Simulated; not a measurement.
# Relaxation around an In vacancy in InP

An In vacancy in InP, a crystal with space group F4̄3m: charge state +1, in a supercell of 23 atoms. The atoms were relaxed with r²SCAN.

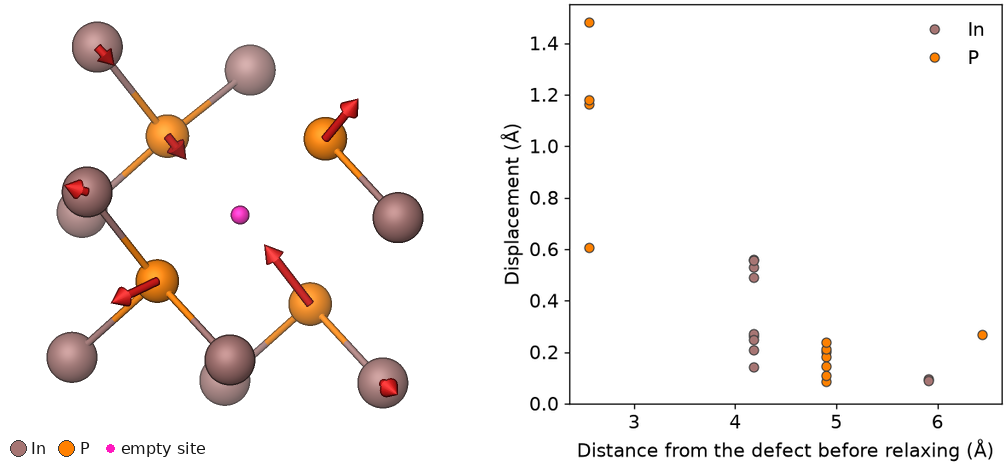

Left: the surroundings of the defect before relaxing, with arrows that show the displacements. Right: how far each atom moves.

The nearest neighbours of the empty site are four P. Some of them move toward it and others away: P from 2.56 Å to 1.25–3.73 Å. Two In from farther out come as near as that, 3.62–3.69 Å away. The largest displacement is 1.48 Å; beyond 4.2 Å, half the shortest distance between a defect and its periodic image, no atom moves by more than 0.27 Å.

Cost of the run (relaxation of atoms, r2SCAN, In11P12, 23 atoms, charge +1, k-mesh 2×2×2, cutoff 500 eV): 86 s of wall time on 8 threads of Intel Xeon 6975P-C (Granite Rapids), shared host.
